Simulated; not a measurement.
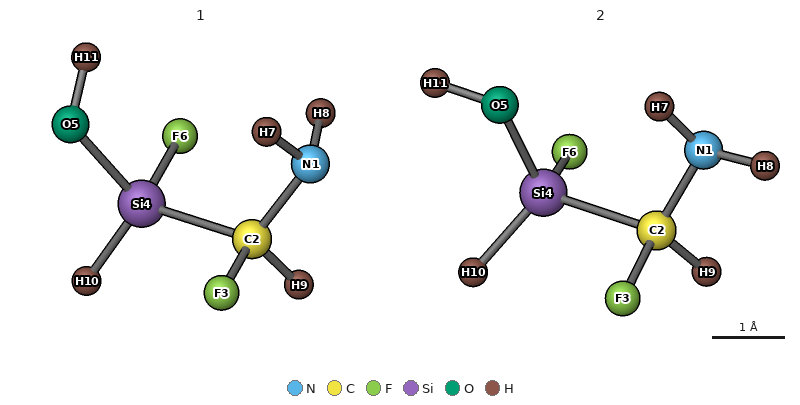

Two geometries of CH5F2NOSi (coarse preliminary run), drawn at one scale. One is the start of a relaxation, the other its converged end. The picture is a ball-and-stick view, seen at a tilt.

Method: RKS PBE-D4/def2-SVP. Settings: force threshold 0.03 eV/Å; at most 200 steps.

### Which one is relaxed?

Structure 2 is the relaxed one. The start comes from a force field. After 18 accepted moves (21 points after the start) the energy has fallen by 0.677 eV. Largest force component: 2.7 eV/Å at the start, 0.016 eV/Å at the end. The line search rejected the trial steps at points 9, 13, 16 of the run, counted from 0. The largest move after the best rigid fit is that of H8, 1.41 Å. By element the largest moves are H 1.41 Å, O 0.49 Å, F 0.41 Å, N 0.30 Å, C 0.18 Å, Si 0.18 Å. Among the contacts that change: C2–F3 1.343 → 1.448 Å, N1–C2 1.468 → 1.404 Å, Si4–H10 1.443 → 1.496 Å, Si4–O5 1.704 → 1.670 Å. Bond angles that change, for instance: N1–C2–F3 104.2° → 114.6°, C2–Si4–O5 113.7° → 103.2°, O5–Si4–F6 101.1° → 110.4°. Among other motions, groups turn about Si4–O5 by about 95°.

Cost: the run behind this (11 atoms in its input) took 32 s on 4 threads of Arm Neoverse V1. The command was `dft run in.yaml --threads 4 --pin off --events-out ev --progress --plain --max-ram 10444MiB`. The host was shared, and the program was a development build.
